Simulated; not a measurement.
## Geometry relaxation of TaNH₃F₅ (part 1 of 2)

The run: geometry relaxation of TaNH₃F₅. Method and program: RKS PBE0-D4/def2-SVP.

The input holds or restrains some coordinates. It belongs to a series of runs on one base structure; here: pulled along the bonds that form and break, towards end A. Figures and captions count atoms from 1; the log counts them from 0 in places.

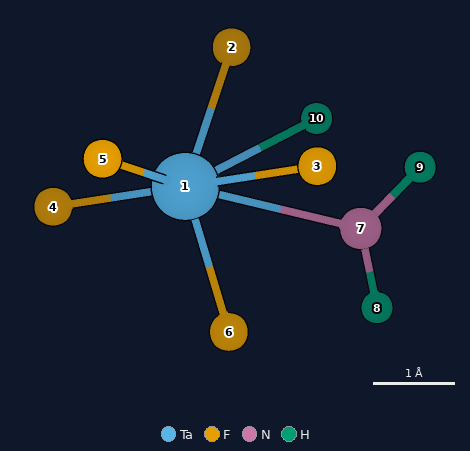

Figure 1. The structure as given in the input (ball-and-stick view, seen at a tilt; atoms are numbered from 1 in the order of the input). Sticks mark near contacts. Bond lengths as drawn: F–Ta 1.93 to 2.28 Å, H–N 1.06 Å, H–Ta 2.37 Å and N–Ta 2.46 Å.

### Input
```yaml
crystal:
  periodic: [false, false, false]
  atoms:
    - { symbol: Ta, position_ang: [0.0, 0.0, 0.0] }
    - { symbol: F, position_ang: [2.28, 0.0, 0.0] }
    - { symbol: F, position_ang: [0.0, 0.0, 1.93] }
    - { symbol: F, position_ang: [0.0, 0.0, -1.93] }
    - { symbol: F, position_ang: [-0.965, 1.6714, 0.0] }
    - { symbol: F, position_ang: [-0.965, -1.6714, 0.0] }
    - { symbol: "N", position_ang: [0.7757, -1.9759, 1.2433] }
    - { symbol: H, position_ang: [0.2944, -2.9105, 1.1069] }
    - { symbol: H, position_ang: [1.5912, -1.8927, 1.9153] }
    - { symbol: H, position_ang: [1.9521, -1.1336, 0.7133] }
basis:
  gaussian: { orbitals: def2-SVP }
hamiltonian:
  xc: pbe0
  dispersion: d4
relax:
  f_tol: 0.15
  max_steps: 25
  restrain:
    - { distance: [0, 6], at: 3.36, k: 30.0 }
    - { distance: [9, 1], at: 2.12, k: 30.0 }
    - { distance: [0, 1], at: 1.93, k: 30.0 }
    - { distance: [9, 6], at: 1.06, k: 30.0 }
```

Run on 4 threads of Arm Neoverse V1, 24 GiB of memory available, shared host.

Launched with:
```bash
dft run input.yaml --threads 4 --pin off --max-ram 5120MiB --backend cpu --events-out ev --progress --plain --runs-dir out
```

### The program's output
```
The last accepted step is kept in [file] (removed where the run ends without a failure and the disk answers)
Engine: dft, aarch64-unknown-linux-gnu
Functional definition: PBE0
  parameter a = 0.25
  parameter kappa = 0.804
  parameter beta = 0.06672455060314922
  exchange = (1 - a)*pbe_x(kappa = kappa, mu = beta*pi^2/3) + a*exact_x
  correlation = pbe_c(beta = beta)
1370 factors; integrals over basis functions are off by at most 4.0e-4 eV
mean field evaluation 1: about -16636.2879 eV, gradient 9.0e1 eV
mean field evaluation 2: about -16422.9953 eV, gradient 3.1e2 eV
mean field evaluation 4: about -16650.8114 eV, gradient 2.7e1 eV
mean field evaluation 8: about -16652.0170 eV, gradient 1.9e-1 eV
mean field evaluation 16: about -16652.1132 eV, gradient 5.4e-4 eV
mean field -16652.11322375 eV, -611.9538737650 hartree, gradient 6.4e-5 eV, S^2 0.000000; 0 other end points of the search recorded, 0 dependent functions left out
the calculation of the forces begins
reference -16652.11327408 eV, -611.9538756146 hartree; 34, 34 occupied and 97, 97 virtual orbitals, 1370 factors
relax step   1: F+E_penalty+E_count = -16652.26555615 eV  Δ(F+E_penalty+E_count) = +0.000e0 eV  max|allowed force component| = 4.832e0 eV/Å  E_restraint = 25.69403976 eV  max|allowed force component, restraints' pulls added| = 2.762e1 eV/Å  Δτ_max = 0.0000 Å  (33 SCF iters, accepted)
  distance Ta 0 - N 6 = 2.4600 Å
  distance H 9 - F 1 = 1.3789 Å
  distance Ta 0 - F 1 = 2.2800 Å
  distance H 9 - N 6 = 1.5409 Å
these checks for a lower state are left out or cut short: starts, cluster_reference, orbital_swaps, neighbouring_geometries, increment
1370 factors; integrals over basis functions are off by at most 4.0e-4 eV
mean field -16653.01918973 eV, -611.9871674009 hartree, gradient 1.4e-5 eV, S^2 0.000000; 0 other end points of the search recorded, 0 dependent functions left out
[... from here on the field's lines of each further geometry are left out, up to the last ...]
relax step   2: F+E_penalty+E_count = -16653.16623688 eV  Δ(F+E_penalty+E_count) = -9.007e-1 eV  max|allowed force component| = 5.228e0 eV/Å  E_restraint = 11.96655955 eV  max|allowed force component, restraints' pulls added| = 2.003e1 eV/Å  Δτ_max = 0.1949 Å  (40 SCF iters, accepted)
relax step   3: F+E_penalty+E_count = -16654.38978629 eV  Δ(F+E_penalty+E_count) = -1.224e0 eV  max|allowed force component| = 6.264e0 eV/Å  E_restraint = 4.24945993 eV  max|allowed force component, restraints' pulls added| = 9.317e0 eV/Å  Δτ_max = 0.1948 Å  (40 SCF iters, accepted)
relax step   4: F+E_penalty+E_count = -16655.90216770 eV  Δ(F+E_penalty+E_count) = -1.512e0 eV  max|allowed force component| = 5.172e0 eV/Å  E_restraint = 0.98717907 eV  max|allowed force component, restraints' pulls added| = 5.663e0 eV/Å  Δτ_max = 0.1948 Å  (39 SCF iters, accepted)
relax step   5: F+E_penalty+E_count = -16656.86759204 eV  Δ(F+E_penalty+E_count) = -9.654e-1 eV  max|allowed force component| = 1.947e0 eV/Å  E_restraint = 0.13156119 eV  max|allowed force component, restraints' pulls added| = 2.652e0 eV/Å  Δτ_max = 0.1947 Å  (36 SCF iters, accepted)
relax step   6: F+E_penalty+E_count = -16657.35116844 eV  Δ(F+E_penalty+E_count) = -4.836e-1 eV  max|allowed force component| = 1.112e0 eV/Å  E_restraint = 0.05186492 eV  max|allowed force component, restraints' pulls added| = 1.108e0 eV/Å  Δτ_max = 0.2000 Å  (35 SCF iters, accepted)
relax step   7: F+E_penalty+E_count = -16657.48154949 eV  Δ(F+E_penalty+E_count) = -1.304e-1 eV  max|allowed force component| = 1.019e0 eV/Å  E_restraint = 0.03612082 eV  max|allowed force component, restraints' pulls added| = 4.049e-1 eV/Å  Δτ_max = 0.2000 Å  (35 SCF iters, accepted)
relax step   8: F+E_penalty+E_count = -16657.52443601 eV  Δ(F+E_penalty+E_count) = -4.289e-2 eV  max|allowed force component| = 9.639e-1 eV/Å  E_restraint = 0.02730198 eV  max|allowed force component, restraints' pulls added| = 2.448e-1 eV/Å  Δτ_max = 0.2000 Å  (35 SCF iters, accepted)
relax step   9: F+E_penalty+E_count = -16657.55146513 eV  Δ(F+E_penalty+E_count) = -2.703e-2 eV  max|allowed force component| = 1.016e0 eV/Å  E_restraint = 0.02286644 eV  max|allowed force component, restraints' pulls added| = 1.131e-1 eV/Å  Δτ_max = 0.1983 Å  (34 SCF iters, accepted)
relax step  10: F+E_penalty+E_count = -16657.53865215 eV  Δ(F+E_penalty+E_count) = +1.281e-2 eV  max|allowed force component| = 9.495e-1 eV/Å  E_restraint = 0.01734577 eV  max|allowed force component, restraints' pulls added| = 5.933e-1 eV/Å  Δτ_max = 0.1950 Å  (36 SCF iters, rejected (line search))
relax step  11: F+E_penalty+E_count = -16657.55742401 eV  Δ(F+E_penalty+E_count) = -5.959e-3 eV  max|allowed force component| = 9.570e-1 eV/Å  E_restraint = 0.02171882 eV  max|allowed force component, restraints' pulls added| = 2.278e-1 eV/Å  Δτ_max = 0.0950 Å  (30 SCF iters, accepted)
relax step  12: F+E_penalty+E_count = -16657.56227934 eV  Δ(F+E_penalty+E_count) = -4.855e-3 eV  max|allowed force component| = 9.433e-1 eV/Å  E_restraint = 0.02262231 eV  max|allowed force component, restraints' pulls added| = 1.469e-1 eV/Å  Δτ_max = 0.0768 Å  (30 SCF iters, accepted)
relax step  13: F+E_penalty+E_count = -16657.55908809 eV  Δ(F+E_penalty+E_count) = +3.191e-3 eV  max|allowed force component| = 1.007e0 eV/Å  E_restraint = 0.01982467 eV  max|allowed force component, restraints' pulls added| = 2.525e-1 eV/Å  Δτ_max = 0.1464 Å  (30 SCF iters, rejected (line search))
the calculation of the forces begins
reference -16657.41855790 eV, -612.1488411990 hartree; 34, 34 occupied and 97, 97 virtual orbitals, 1370 factors
relax step  14: F+E_penalty+E_count = -16657.56566410 eV  Δ(F+E_penalty+E_count) = -3.385e-3 eV  max|allowed force component| = 9.713e-1 eV/Å  E_restraint = 0.02241991 eV  max|allowed force component, restraints' pulls added| = 8.252e-2 eV/Å  Δτ_max = 0.0712 Å  (30 SCF iters, accepted)
  distance Ta 0 - N 6 = 3.3477 Å
  distance H 9 - F 1 = 2.1262 Å
  distance Ta 0 - F 1 = 1.9033 Å
  distance H 9 - N 6 = 1.0357 Å
1370 factors; integrals over basis functions are off by at most 6.1e-4 eV
mean field evaluation 128: about -16657.2835 eV, gradient 5.4e0 eV
```

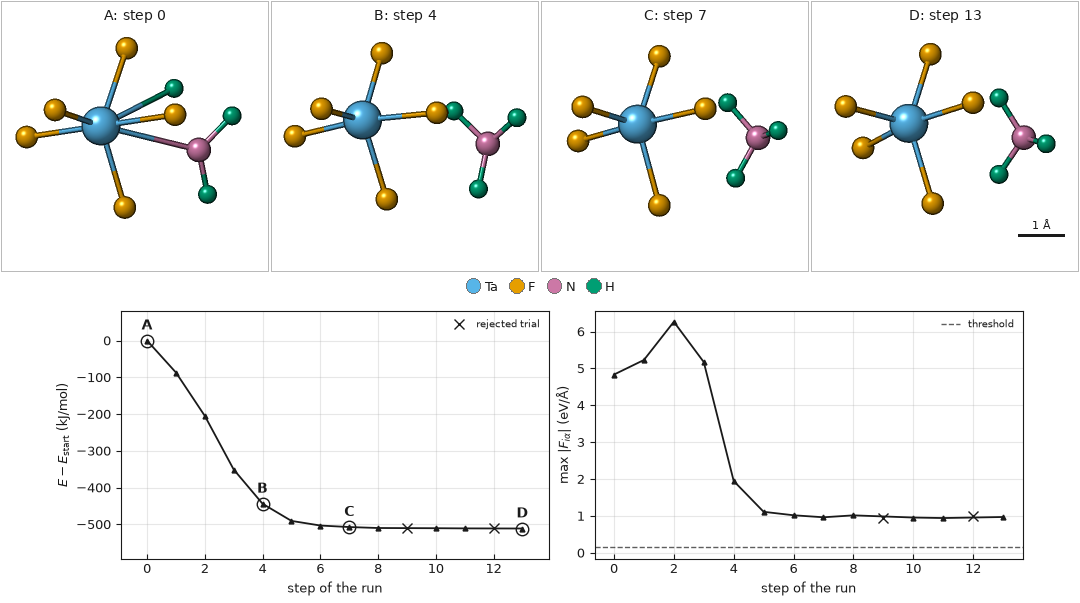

Figure 2. Frames of the restrained relaxation (ball-and-stick view, seen at a tilt) above the curves, on which the letters mark them (the first geometry is step 0 here and step 1 in the log).

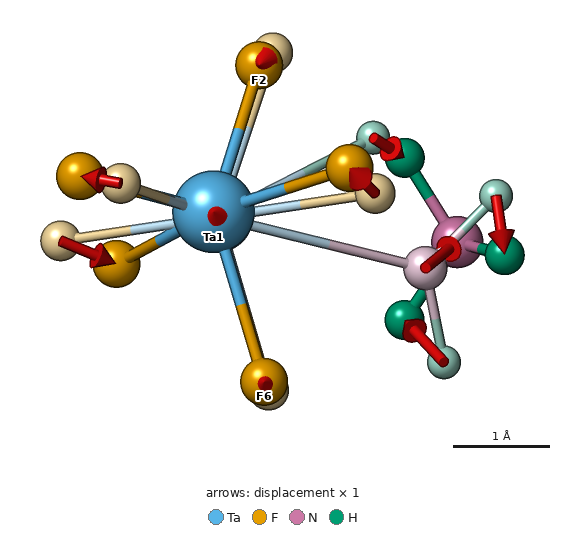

Figure 3. Start (faint) and end (solid) with the displacements as red arrows, at true length (ball-and-stick view, seen at a tilt). The two geometries are laid on each other by the best rigid fit. The energy falls by 511.4 kJ/mol in 13 geometry steps. The largest force component goes from 4.8 to 0.97 eV/Å. The line search rejected the trial steps at points 9, 12 (counted from 0) and went back. H8 moves most after the best rigid fit: 0.97 Å. By element the largest moves are H 0.97 Å, N 0.94 Å, F 0.89 Å, Ta 0.28 Å. Distances before and after: Ta1–N7 2.460 → 3.348 Å, Ta1–H10 2.367 → 2.993 Å, N7–H10 1.541 → 1.036 Å, Ta1–F2 2.280 → 1.903 Å. New bonds form: N7–H10 (1.54 → 1.04 Å). Bonds break: Ta1–N7 (2.46 → 3.35 Å). Among the angles that change: F2–Ta1–F6 120.0° → 138.5°, F3–Ta1–F4 180.0° → 163.5°, F5–Ta1–F6 120.0° → 110.2°. (Atoms are counted from 1 in the order of the input.)

```
mean field -16657.41850641 eV, -612.1488393068 hartree, gradient 2.6e-5 eV, S^2 0.000000; 1 other end points of the search recorded, 0 dependent functions left out
the calculation of the forces begins
reference -16657.41855790 eV, -612.1488411990 hartree; 34, 34 occupied and 97, 97 virtual orbitals, 1370 factors
Total energy: -16657.56571559 eV, -612.1542491444 hartree
Atom 0 at    -0.121982     0.228054     0.095002 Å, force     0.971337    -0.272089     0.135344 eV/Å
Atom 1 at     1.775917     0.346380     0.175683 Å, force    -0.825305     0.127739    -0.100126 eV/Å
Atom 2 at    -0.116514     0.582762     1.939712 Å, force     0.003470    -0.005525    -0.011659 eV/Å
Atom 3 at     0.111470    -0.581717    -1.584664 Å, force    -0.000140     0.008337     0.041033 eV/Å
Atom 4 at    -0.868548     1.812642    -0.478206 Å, force     0.001364    -0.000815     0.004104 eV/Å
Atom 5 at    -1.455442    -1.029708     0.422292 Å, force     0.004045     0.016509    -0.005193 eV/Å
Atom 6 at     1.551471    -2.469724     1.157331 Å, force     0.112479     0.927489    -0.374149 eV/Å
Atom 7 at     0.957027    -2.901475     0.454448 Å, force     0.071255     0.043357     0.056220 eV/Å
Atom 8 at     1.039770    -2.235988     2.004633 Å, force     0.047734    -0.033274    -0.082522 eV/Å
Atom 9 at     2.090232    -1.663925     0.792568 Å, force    -0.386239    -0.811729     0.336948 eV/Å
Dipole moment:    -0.156108     0.093514    -0.029373 e Å
```

### Trajectory as extended XYZ (Å, eV, eV/Å), 14 frames, from step=1 to step=14
```
10
Properties=species:S:1:pos:R:3:forces:R:3 step=1 energy=-16652.26556
Ta    0.0000    0.0000    0.0000    1.0580  -4.0507   2.1876
F     2.2800    0.0000    0.0000   -3.1689  -0.6566   0.7698
F     0.0000    0.0000    1.9300   -0.8463   3.1804  -0.9470
F     0.0000    0.0000   -1.9300    0.2985   0.0150   1.6310
F    -0.9650    1.6714    0.0000    1.0147  -1.8745   0.1566
F    -0.9650   -1.6714    0.0000   -1.5408   2.9832  -1.9176
N     0.7757   -1.9759    1.2433    4.8324   1.7514  -0.7439
H     0.2944   -2.9105    1.1069    1.9067   1.1463  -0.3736
H     1.5912   -1.8927    1.9153   -1.8860  -1.0379   0.4743
H     1.9521   -1.1336    0.7133   -1.6681  -1.4567  -1.2372
```

Timing: the PBE0-D4/def2-SVP relaxation behind this (10 atoms in its input) took 41 s on 4 threads of Arm Neoverse V1. The machine was shared with other jobs. The program was a development build.
